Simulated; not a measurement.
# Ge_Ga (+1) in a 54-atom cell of GaN (F-43m), part 2 of 2

Wanted: the geometry of Ge_Ga at charge +1 in GaN (F-43m), and the states that it brings. We take a cell of 54 host atoms with 1 Ga taken out and 1 Ge put in.

Plane-wave PAW DFT, r2SCAN; relaxation and single points of a defect supercell at fixed charge in a uniform background.

So far: The starting structure; Relaxing the atoms, r2SCAN.

**3. Levels and charges at this geometry**

Level of this step: plane-wave PAW DFT, r2SCAN; single point of a charged defect supercell on the structure relaxed with r2SCAN; PAW set soft_1.

This run also reports how far each state near the gap is spread.

File qp1.point/input.yaml:

```yaml
crystal:
  checkpoint: "../qp1.relax.run"
  host: checkpoint
total_charge: 1
basis:
  ecutwfc: 500
  xc_grid: 2
hamiltonian:
  xc: r2scan
  pseudopotentials: { kind: paw, paw: { folder: soft_1 } }
kpoints:
  mp_grid: { grid: [2, 2, 2], shift: [0.5, 0.5, 0.5] }
scf:
  occupations: { method: fixed }
  max_iter: 100
output:
  forces: true
  eigenvalues: true
  charged_corrections:
    epsilon: 6.0
    static_epsilon: 10.56
    defect_position: [0.333333, 0.666667, 0.666667]
  eigenstates: { localisation: true }
  populations: true
  band_densities: [{ bands: [v1, v1] }, { bands: [c1, c1] }]
  write_density: true
  write_potential: true
  volumetric_format: npy
checkpoint:
  read: "../qp1.relax.run"
  write: "../qp1.point.run"
  compress: false
  write_wavefunctions: false
  write_every: 100000
```

Launch:

```bash
$ dft run input.yaml --threads 4 --pin off --max-ram 15073MiB --backend cpu --events-out ev --progress --plain --runs-dir out
```

Numbers of over 12 decimals in the logs are rounded to 6 here.

What it wrote:

```text
[...]
Warning: at least one further symmetry operation maps every atom of the structure, as the run holds it, onto an atom to within 1.38e-5 (fractional), and is not used: to satisfy it, and what else the atoms miss by up to 2.00e-5, twice [...]
crystal.checkpoint: the structure is that of <dir>, a `relax` run, at its step 4: its result, under r2scan at a charge of 1 e; 54 atoms read, 0 with a starting moment; crystal.structure_sha256 for this input is
[...]
Crystal: 54 atoms, lattice volume = 614.353 Å³
Basis set: ecut = 500 eV, 15593 PW (Γ), exchange–correlation on 144×144×144 points (8 copies of the dense FFT grid, shifted against one another)
Bands: 297, of which v1, the nominal top of the filled ones, is band 243 counted from 1 (242 counted from 0)
Symmetry: 1 space group operations
[...]
k-points: 4 of 8 (time reversal used)
[...]
Stability of the state it starts from, as read at its close in the unpolarized treatment: not read negative (Ritz values of 1 − χ₀K, real part plus size of imaginary part, from 1.1 to 1.7, by its mixing steps under no symmetry)
[...]
SCF iter   1: F=—  HF=-113285.081273 eV  |F-HF|=—  |Δ(HF+E_count)|=         —  Δρ=9.05e-7  dr2=5.60e-9  dr2_τ=1.87e-10  ethr=3.64e-12  ⟨swp⟩=3.0  Hψ=2931  notcnv=0
[...]
SCF iter   2: F=-113285.081273 eV  HF=-113285.081273 eV  |F-HF|=1.38e-9  |Δ(HF+E_count)|=   2.49e-9  Δρ=6.24e-7  dr2=2.58e-9  dr2_τ=4.39e-11  ethr=1.15e-12  ⟨swp⟩=6.0  Hψ=5734  notcnv=0
SCF 1 converged in 2 iterations: F = -113285.081273 eV  dr2 = 2.58e-9
[...]
SCF converged after 2 iterations
Free energy (F): -113285.081273 eV
[...]
Internal energy: -113285.081273 eV  (E = F + TS)
E sigma→0 (E₀):  -113285.081273 eV
Fermi energy:    9.395118 eV
[...]
--- Forces (eV/Å), atoms counted from 1 ---
  atom   1  Ga    -0.00041827     0.00012096     0.00003354
  atom   2  N      0.00037107    -0.00062506    -0.00077417
  [... 15 atoms left out ...]
  atom  18  N      0.00201299    -0.00216410    -0.00318963
  [... 6 atoms left out ...]
  atom  25  Ga     0.00038190     0.00074262    -0.00082912
  [... 3 atoms left out ...]
  atom  29  Ga    -0.00043077     0.00009098    -0.00044672
  atom  30  N     -0.00265573     0.00237159    -0.00275997
  [... 2 atoms left out ...]
  atom  33  Ga    -0.00064272    -0.00017861     0.00013134
  atom  34  N     -0.00268603    -0.00297952     0.00204345
  atom  35  Ge    -0.00040515    -0.00076781    -0.00051299
  atom  36  N      0.00265728     0.00278805     0.00276927
  [... 10 atoms left out ...]
  atom  47  Ga    -0.00052802     0.00068781     0.00015496
  [... 3 atoms left out ...]
  atom  51  Ga    -0.00128461     0.00027203     0.00044767
  [... 3 atoms left out ...]
  max |Σ_I F_I| component: 5.00e-3 eV/Å
--- Charged-cell corrections in eV (Makov–Payne, q = +1.000 e, ε = 6.000 of the electrons, 10.560 with the ions) ---
[...]
E_corr1          = +0.407697  (monopole, q²α_M/2εL)
  F Makov-Payne    = n/a  (the rows are of the electrons' constant alone; dft place-levels tells what screens the charge)
[...]
--- Band table (eV) ---
[...]
[... further k-points left out ...]
--- Löwdin populations: 54 sites ---
  site symbol       q [e]
     0     Ga     12.1506
     1      N      5.7975
  [... 15 atoms left out ...]
    17      N      5.7680
  [... 6 atoms left out ...]
    24     Ga     12.1533
  [... 3 atoms left out ...]
    28     Ga     12.1532
    29      N      5.7680
  [... 2 atoms left out ...]
    32     Ga     12.1532
    33      N      5.7680
    34     Ge     12.8218
    35      N      5.7680
  [... 10 atoms left out ...]
    46     Ga     12.1533
  [... 3 atoms left out ...]
    50     Ga     12.1533
  [... 3 atoms left out ...]
  spilling = 0.001698 (of n_electrons = 486.000000)
--- Band densities, each state counted as filled ---
  window                                       electrons  max residual (eV)  cut levels
  bands: [v1, v1]                               2.000000             1.4e-9           1
  bands: [c1, c1]                               2.000000             9.4e-6           0
```

Elapsed: 53 s, on 4 threads of Arm Neoverse V1, shared host; peak memory 4.3 GiB; 3.5 min of CPU time.

From eigenstates.tsv, first k-point; energies on the run's zero. The participation number counts the atoms that a state is spread over, of 54; bands count from 0.

| spin | band | energy (eV) | occupation | participation | largest share on | share |
| --- | --- | --- | --- | --- | --- | --- |
| both | 237 | 8.696 | 2.00 | 28.9 | N38 | 0.07 |
| both | 238 | 8.710 | 2.00 | 30.6 | N6 | 0.05 |
| both | 239 | 8.930 | 2.00 | 35.5 | N20 | 0.04 |
| both | 240 | 8.930 | 2.00 | 35.5 | N38 | 0.04 |
| both | 241 | 9.395 | 2.00 | 32.8 | N2 | 0.05 |
| both | 242 | 9.395 | 2.00 | 32.8 | N44 | 0.05 |
| both | 243 | 12.231 | 0.00 | 51.8 | Ge35 | 0.03 |
| both | 244 | 13.902 | 0.00 | 38.7 | Ge35 | 0.08 |
| both | 245 | 14.034 | 0.00 | 46.4 | Ge35 | 0.05 |
| both | 246 | 14.035 | 0.00 | 46.4 | Ge35 | 0.05 |
| both | 247 | 14.076 | 0.00 | 48.4 | N36 | 0.04 |

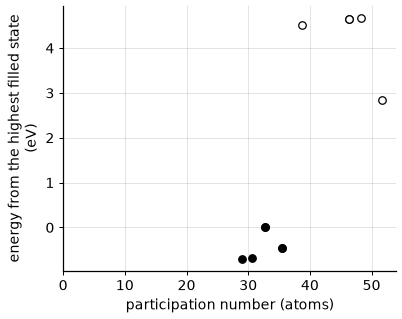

States next to the filling edge at the first k-point: energy against spread. Filled marks are occupied, open marks empty.

Under r2SCAN at the first k-point of a 2×2×2 shifted mesh, the highest filled state is spread over 33 of 54 atoms, and the lowest empty one, 2.84 eV above it, is spread over 52 of 54 atoms.

Löwdin populations of the atoms near the centre, and their excess over far atoms of the same element, which can also hold differences between inequivalent host sites (the log counts sites from 0):

| atom | distance from the centre (Å) | electrons | excess |
| --- | --- | --- | --- |
| Ge35 | 0.01 | 12.822 | - |
| N30 | 1.88 | 5.768 | -0.028 |
| N34 | 1.89 | 5.768 | -0.028 |
| N36 | 1.89 | 5.768 | -0.028 |
| N18 | 1.89 | 5.768 | -0.028 |
| Ga47 | 3.19 | 12.153 | 0.002 |
| Ga29 | 3.19 | 12.153 | 0.002 |
| Ga51 | 3.19 | 12.153 | 0.002 |

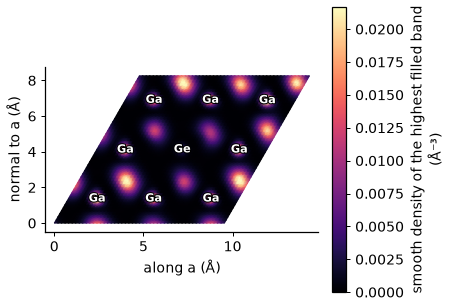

Smooth density of the highest filled band in the ac plane at fractional y = 0.667, through the centre, with atoms of Ga and Ge within 0.45 Å of it.

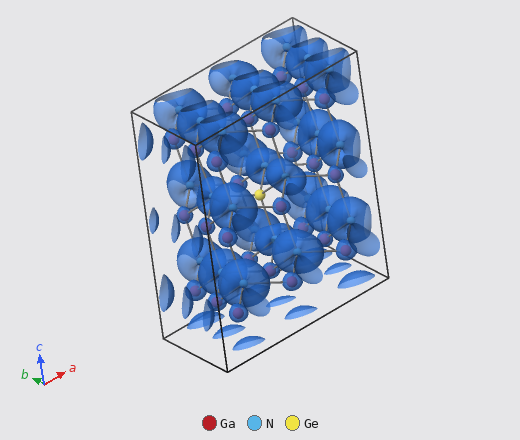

Surface of smooth density of the highest filled band = 0.0069 Å⁻³, which holds about 70 % of the integral of its size.

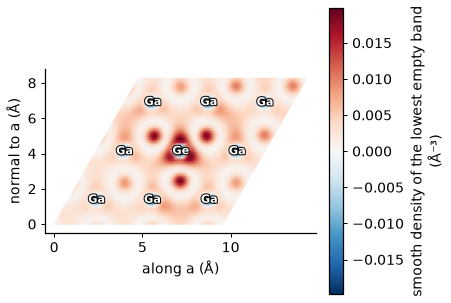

Smooth density of the lowest empty band in the ac plane at fractional y = 0.667, through the centre, with atoms of Ga and Ge within 0.45 Å of it.

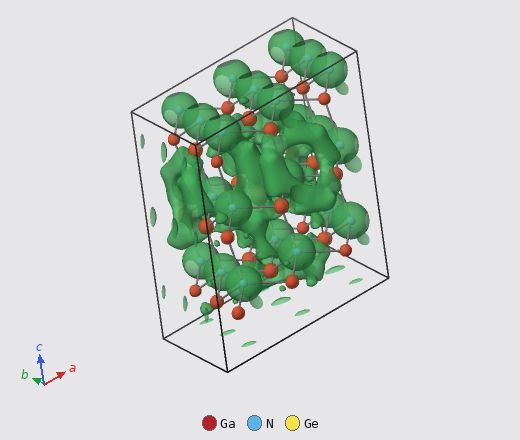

Surfaces of smooth density of the lowest empty band = ±0.005 Å⁻³, which hold about 50 % of the integral of its size. The two colours are the two signs.

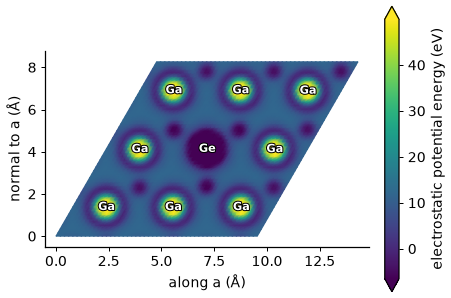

Electrostatic potential energy in the ac plane at fractional y = 0.667, through the centre, with atoms of Ga and Ge within 0.45 Å of it. With pseudopotentials it is smooth inside the atoms' cores, unlike the true potential.

**4. What came out**

| Item | Value |
| --- | --- |
| charge | +1 |
| total moment | none, the run has no spin polarisation |
| energy gained in the first finished relaxation of this state as set up | 1.82 eV, from the randomly displaced start |
| largest displacement from the ideal sites | 0.06 Å |
| neighbours of Ge35 | N 1.89, N 1.89, N 1.89, N 1.89, Ga 3.19, Ga 3.19, Ga 3.19, Ga 3.19, Ga 3.19, Ga 3.19, Ga 3.19, Ga 3.19, Ga 3.19, Ga 3.19 Å |
| move of Ge35 off its site | 0.00 Å |
| highest filled state at the first k-point | spread over 33 of 54 atoms |
| lowest empty state at the first k-point | 2.84 eV above it, spread over 52 of 54 atoms |

In words: At charge +1 the cell relaxes by 1.82 eV from its start (a figure that depends in part on that start) in its first finished relaxation; after the last one (r2SCAN) atoms stand up to 0.06 Å from the ideal sites; at the first k-point the highest filled state is spread over 33 of 54 atoms and the lowest empty one lies 2.84 eV above it. The energy fell by 1.821 eV from the randomly displaced start; against the sites as typed, N18 ends farthest off, by 0.06 Å, once the mean shift is taken out. What this leaves open: r2SCAN makes the gap too small and tends to spread out bound carriers.

[Logs are printed without paths, hosts, clocks, repeated set-up lines and the standing remarks that a program may print on its own settings, such as how far it seeks lower states.]

[Hosts, paths, dates, database ids (printed as entryN), source tags and the programs' standing remarks are cut or masked in the printed files.]

[A defect's name tells the site on which it was built; relaxed atoms can leave that site.]

[For some hosts the program warned that the k-mesh of the response run may be too coarse for force constants and the static dielectric constant; such warnings are not shown here.]
